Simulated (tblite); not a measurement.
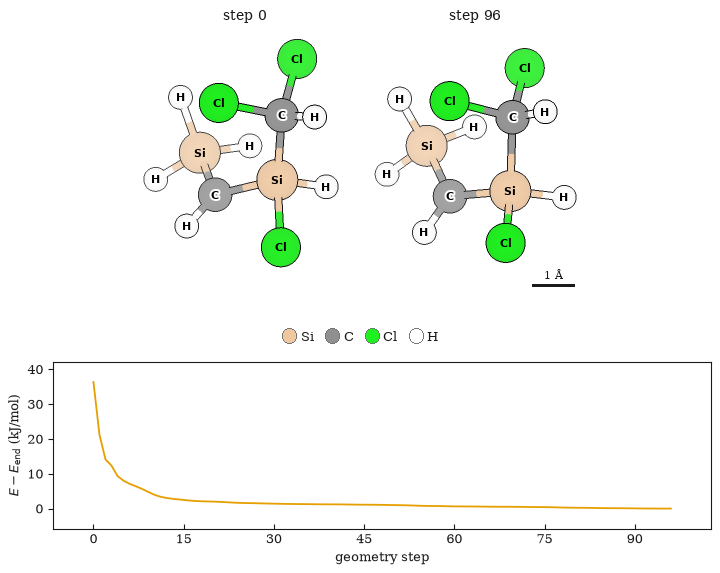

First and last geometry of a relaxation of C2H6Cl3Si2 (multiplicity 2), with the history of the run. A ball-and-stick model, seen from a free direction.

Theory: tblite 0.8.0, GFN2-xTB geometry optimisation, gas phase. 

What do the curves and the structures tell?

It converged. The largest move after the best rigid fit is that of an H atom, 0.49 Å. Largest moves by element: H 0.49 Å, Cl 0.42 Å, Si 0.30 Å, C 0.17 Å. Near-neighbour distances that change, for instance: C–Si 1.851 → 1.943 Å, Cl–Si 2.076 → 2.014 Å, C–Si 1.813 → 1.874 Å, C–Si 1.794 → 1.846 Å. Bond angles that change, for instance: C–Si–Cl 101.0° → 112.7°, C–Si–C 119.2° → 108.8°, Si–C–Si 117.8° → 128.0°. Among other motions, groups turn about C–Si by about 20°. Over 96 geometry steps the energy falls by 36.3 kJ/mol. Cost: 1 s on 1 thread of Arm Neoverse V1 (shared host).

```tsv
step	E − E(0), kJ/mol
0	0.00
1	-15.11
2	-22.23
3	-24.00
4	-26.99
5	-28.33
6	-29.22
7	-29.90
8	-30.64
9	-31.46
10	-32.29
15	-33.86
19	-34.30
24	-34.69
28	-34.85
33	-35.03
37	-35.10
42	-35.17
46	-35.24
51	-35.37
55	-35.57
60	-35.71
64	-35.77
69	-35.82
73	-35.90
78	-36.05
82	-36.13
87	-36.24
91	-36.31
96	-36.35
```
